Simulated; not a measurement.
# Simulated STM of Pt(511), part 3 of 3

Wanted: filled- and empty-state images of Pt(511).

Plane-wave DFT, PBE, built-in PAW (the session's first sound run).

So far, work function, upper face (eV): step 2 (relaxing the slab) 5.57; step 3 (images and spectra) 5.57.

**5. Varying the input: hamiltonian.xc = "pbesol"**

This step: plane-wave DFT, PBE, built-in PAW; Tersoff-Hamann images, but for the change named below.

Another changed input: it repeats the earlier run that gave the images with hamiltonian.xc from pbe to pbesol; its output block differs too.

Input file input.yaml:

```yaml
crystal:
  lattice:
    - [2.77185858, 0.0, 0.0]
    - [-1.38592929, 7.20149984, 0.0]
    - [0.0, 0.0, 24.5440435174]
  atoms:
    - { symbol: Pt, position: [0.555555555, 0.11111111, 0.3463162047] }
    - { symbol: Pt, position: [0.74074074, 0.48148148, 0.3770529638] }
    - { symbol: Pt, position: [0.925925925, 0.85185185, 0.4077897228] }
    - { symbol: Pt, position: [0.1117740425, 0.2247091163, 0.4399751074] }
    - { symbol: Pt, position: [0.3001605461, 0.6010199956, 0.4701020066] }
    - { symbol: Pt, position: [0.4871242563, 0.9764241268, 0.5043930627] }
    - { symbol: Pt, position: [0.6663596924, 0.3370649156, 0.5352554059] }
    - { symbol: Pt, position: [0.8569838501, 0.7172073571, 0.562345197] }
    - { symbol: Pt, position: [0.048495604, 0.1025088801, 0.6063576219] }
    - { symbol: Pt, position: [0.2306642682, 0.4649178911, 0.6271610889] }
    - { symbol: Pt, position: [0.4094410755, 0.824497117, 0.6537128636] }
kpoints:
  mp_grid: { grid: [22, 8, 1] }
hamiltonian:
  xc: pbesol
scf:
  occupations: { method: fermi_dirac, width: 0.05 }
  convergence: { dr2_threshold: 1.0e-09 }
  n_extra_bands: 23
efield:
  axis: 3
  dipole_correction: true
  ramp_position: 0.97
  ramp_width: 0.06
output:
  band_densities: [{ e_range: [-0.5, 0] }, { e_range: [0, 0.5] }]
  write_potential: true
  write_density: true
  volumetric_format: npy
```

The run is started by

```bash
$ dft run input.yaml --threads 4 --pin off --max-ram 6144MiB --backend cpu --events-out ev --progress --plain --runs-dir out
```

Numbers of over 12 decimals in the logs are rounded to 6 here.

Output:

```text
[...]
Crystal: 11 atoms, lattice volume = 489.937 Å³
Basis set: ecut = 420 eV, 9611 PW (Γ)
Bands: 122, of which v1, the nominal top of the filled ones, is band 99 counted from 1 (98 counted from 0)
Symmetry: 1 space group operations
[...]
k-points: 90 of 176 (time reversal used)
[...]
SCF iter   1: F=—  HF=-136216.341893 eV  |F-HF|=—  |Δ(HF+E_count)|=         —  Δρ=9.00e-3  dr2=1.68e0  ethr=1.77e-3  p=-0.014 e·Å  D=-5.29e-3 V/Å  ΔV_dip=0.13 eV  dr2_dipole=9.81e-2  V_vac-E_F(+/−)=5.35/5.22 eV  ⟨swp⟩=7.9  Hψ=46585  notcnv=0  defer=705
[...]
SCF iter  14: F=-136216.265870 eV  HF=-136216.265870 eV  |F-HF|=3.49e-10  |Δ(HF+E_count)|=  3.49e-10  Δρ=1.19e-7  dr2=2.79e-10  ethr=1.00e-12  p=-0.008 e·Å  D=-2.94e-3 V/Å  ΔV_dip=0.07 eV  dr2_dipole=1.30e-11  V_vac-E_F(+/−)=5.70/5.62 eV  ⟨swp⟩=16.0  Hψ=39144  notcnv=0
SCF 1 converged in 14 iterations: F = -136216.265870 eV  dr2 = 2.79e-10
[...]
SCF converged after 14 iterations
Free energy (F): -136216.265870 eV
[...]
Internal energy: -136216.104873 eV  (E = F + TS)
E sigma→0 (E₀):  -136216.185372 eV
Entropy (-TS):   -0.160997 eV (-14.636 meV/atom)
Fermi energy:    4.057180 eV
Dipole field:    D = -0.002946 V/Å  (p = -0.007977 e·Å, saw-weighted, corrected)
Work function:   Φ+ = 5.6957 eV   Φ− = 5.6234 eV
[...]
--- Band table (eV; the first three rows and the last of 90) ---
  k-point 0: bands = [... 95 lower, 3.4462, 3.7589, 3.8220, 3.9583, 3.9883, 4.1801, 4.2206, 4.2229, ... 19 higher]
  k-point 1: bands = [... 95 lower, 3.4992, 3.7380, 3.8896, 3.9504, 3.9832, 4.0571, 4.1711, 4.2082, ... 19 higher]
  k-point 2: bands = [... 95 lower, 3.5944, 3.6224, 3.7106, 3.9044, 3.9297, 3.9980, 4.1589, 4.1798, ... 19 higher]
  k-point 89: bands = [... 95 lower, 4.2735, 4.4287, 4.6862, 4.7795, 5.1898, 6.0235, 6.2364, 6.5359, ... 19 higher]
--- Band densities, each state counted as filled ---
  window                                       electrons  max residual (eV)  cut levels
  e_range: [-0.5, 0]                           10.011364             4.8e-6           0
  e_range: [0, 0.5]                             6.897727             2.5e-5           0
```

The job ended after 5 min (4 threads of Arm Neoverse V1, shared host; peak memory 5.2 GiB).

This step gave:

| Item | Value |
| --- | --- |
| energy at zero smearing | -136216.1854 eV |
| work function, upper face | 5.696 eV |
| work function, lower face | 5.623 eV |
| dipole along the normal | -0.007977 e·Å |
| decay constant at -0.5 V | 1.339 Å⁻¹ |
| decay constant at +0.5 V | 1.259 Å⁻¹ |
| step between the vacuum levels | 0.07231 eV |

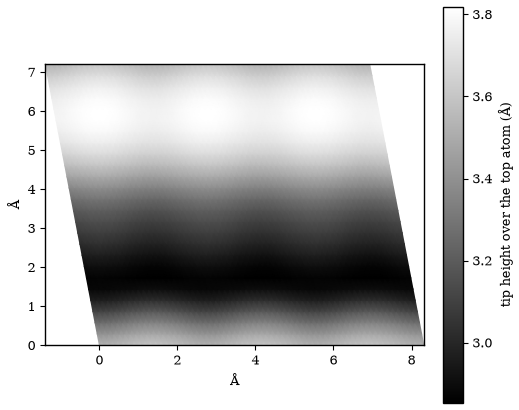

Tip height over the top atom over a1 and a2. Constant current at the density 1.934e-05 e/Å^3, sample bias -0.5 V. The cell is repeated, with its origin at the lower left corner.

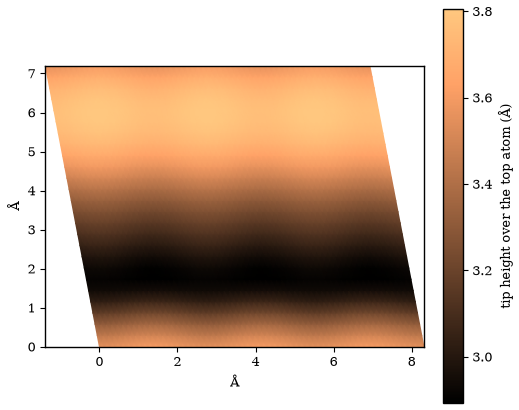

Tip height over the top atom over a1 and a2. Constant current at the density 1.854e-05 e/Å^3, sample bias +0.5 V. The cell is repeated, with its origin at the lower left corner.

| quantity | this run | earlier run | difference |
| --- | --- | --- | --- |
| work function, upper face (eV) | 5.696 | 5.574 | 0.12 |
| work function, lower face (eV) | 5.623 | 5.507 | 0.12 |
| dipole along the normal (e·Å) | -0.007977 | -0.007345 | -6.3e-4 |
| decay constant at -0.5 V (Å⁻¹) | 1.339 | 1.322 | 0.017 |
| corrugation at -0.5 V, setpoint from 3.5 Å (Å) | 0.9696 | 0.9743 | -0.0047 |
| decay constant at +0.5 V (Å⁻¹) | 1.259 | 1.240 | 0.019 |
| corrugation at +0.5 V, setpoint from 3.5 Å (Å) | 0.9177 | 0.9255 | -0.0079 |

What moves beyond 0.01 in its unit (for the dipole 0.5 % and 5e-5 e·Å, for corrugations under 0.1 Å a tenth of their size): dipole along the normal (-0.000632 e·Å), work function, upper face (+0.122 eV), work function, lower face (+0.116 eV), decay constant at +0.5 V (+0.019 Å⁻¹) and decay constant at -0.5 V (+0.0166 Å⁻¹).

**6. What came out**

| Quantity | Value |
| --- | --- |
| work function | 5.57 eV |
| filled states, sample bias -0.1 V, setpoint the mean density at 3.5 Å | corrugation 0.95 Å, highest over Pt |
| filled states, sample bias -0.5 V, setpoint the mean density at 3.5 Å | corrugation 0.97 Å, highest over Pt |
| filled states, sample bias -1 V, setpoint the mean density at 3.5 Å | corrugation 0.92 Å, highest over Pt |
| empty states, sample bias +0.1 V, setpoint the mean density at 3.5 Å | corrugation 0.98 Å, highest over Pt |
| empty states, sample bias +0.5 V, setpoint the mean density at 3.5 Å | corrugation 0.93 Å, highest over Pt |
| empty states, sample bias +1 V, setpoint the mean density at 3.5 Å | corrugation 0.80 Å, highest over Pt |

The bright spots lie over Pt in the filled states and over Pt in the empty states, with corrugations from 0.80 to 0.98 Å. Between 3 and 5 Å the density falls as exp(−2κz) with κ from 1.20 to 1.35 Å⁻¹, so the current drops by a factor of 11 to 15 per ångström. On this stepped face the corrugation is mostly the profile of the step. Windows of 0.1 eV or less hold few states of the mesh, so their images are sensitive to sampling. The Tersoff-Hamann model takes an s-wave tip and leaves out forces between tip and sample. The in-plane cell was held at the value typed in, not relaxed. Spin-orbit coupling is left out, which matters for the bands of elements this heavy.

[Logs are printed without paths, hosts, clocks, repeated set-up lines and the standing remarks that a program may print on its own settings, such as how far it seeks lower states.]

[Hosts, paths, dates, database ids (printed as entryN), source tags and the programs' standing remarks are cut or masked in the printed files.]
